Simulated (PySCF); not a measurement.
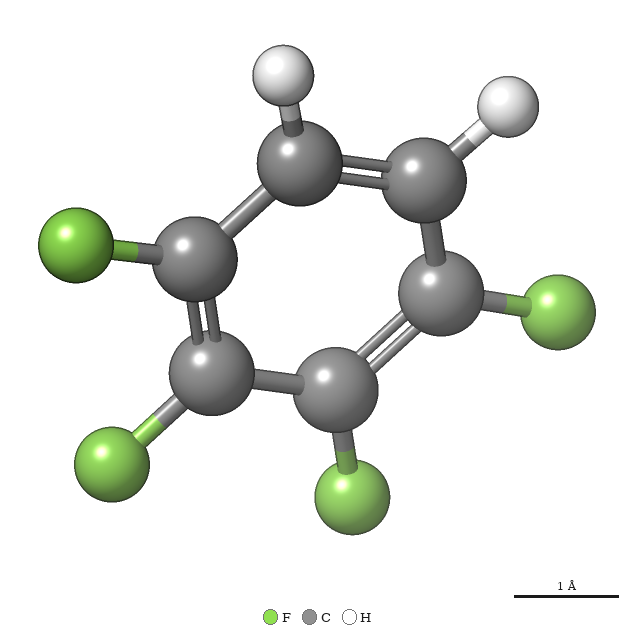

(Drawn from a calculation with PySCF.)

Multiple sticks mark multiple bonds (one Kekulé form).

Description:

It has 12 atoms: 6 carbon, 2 hydrogen and 4 fluorine (C6H2F4). SMILES: `Fc1ccc(F)c(F)c1F`. Independent rings (smallest set): 1 of 6 members, 1 of them aromatic. Among its groups: C–F bond. This geometry has C2v symmetry. All atoms lie on one plane. Coordination: 6 C trigonal planar.

Timing: the PBE0-D3(BJ)/def2-SVP geometry optimisation behind this (12 atoms in its input) needed 2.1 min on one thread (processor not recorded).
